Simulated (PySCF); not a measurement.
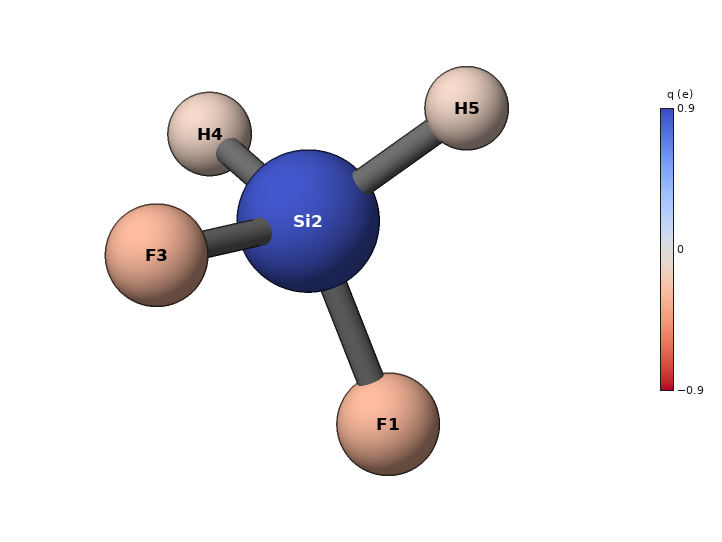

Atoms are coloured by their ESP-fitted charges. Computed geometry: PBE0-D3(BJ)/def2-SVP optimisation. No frequency run is at hand to confirm it as a minimum. Level of theory: PBE0/pcSseg-1, gas phase (PySCF 2.14.0).

Question: Which atom carries the highest charge (most positive or least negative)?

Answer: Si2 (0.86 e).

Question: And the lowest?

Answer: F1, F3 (−0.30 e).

Give the ESP-fitted charges atom by atom.

```tsv
atom	value (e)
F1	−0.30
Si2	0.86
F3	−0.30
H4	−0.13
H5	−0.12
```

Run time: the PBE0/pcSseg-1 NMR shielding run behind this (5 atoms in its input) took 1.9 s of wall time on one thread (processor not recorded).
